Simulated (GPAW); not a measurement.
# B chain with one O atom in line: one junction, four ways to compute it

The conductance of a B chain with one O atom in line at zero bias, for electrons of each energy, on one geometry (GPAW), by PBE and DZP basis; PBE and SZP basis; PBE and SZ basis; revPBE and DZP basis. SZ, SZP and DZP are atomic-orbital bases of growing size. The atoms stand where they were built, without relaxation. Both spins are treated alike.

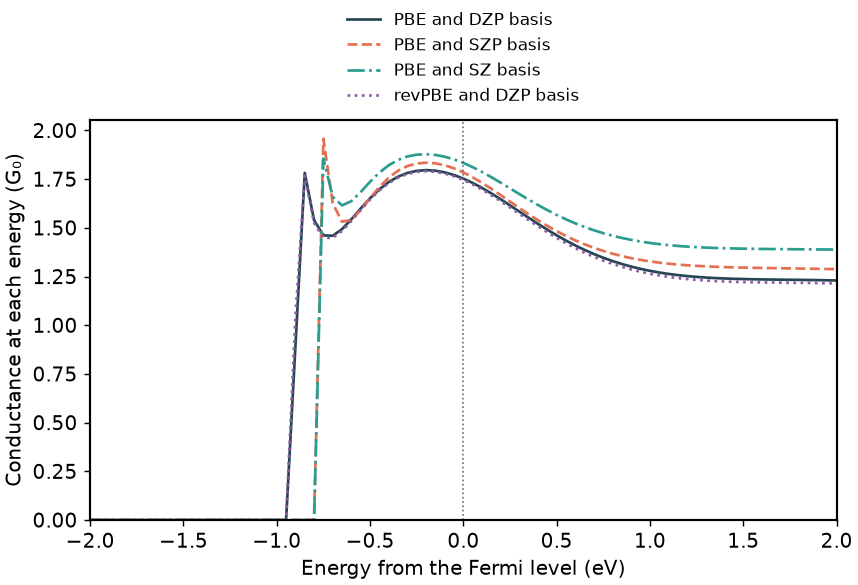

| run | conductance at the Fermi level (G₀ = 2e²/h) |
| --- | --- |
| PBE and DZP basis | 1.75 |
| PBE and SZP basis | 1.78 |
| PBE and SZ basis | 1.83 |
| revPBE and DZP basis | 1.75 |

At the Fermi level the conductances lie within 6 % of each other. The largest difference from the first one anywhere in the window is 1.8 G₀. Peaks and dips narrower than the step between energies can be missed or misdrawn.

Wall times in the study that this comes from, which may hold more runs than are used here (GPAW, transmission, B12O, 13 atoms, k-mesh 1×1×4, transverse mesh 1×1), all on 1 thread of Arm Neoverse N1, shared host:

| level | basis | wall time |
| --- | --- | --- |
| PBE, LCAO | dzp | 68 s |
| PBE, LCAO | szp(dzp) | 60 s |
| PBE, LCAO | sz(dzp) | 36 s |
| revPBE, LCAO | dzp | 69 s |
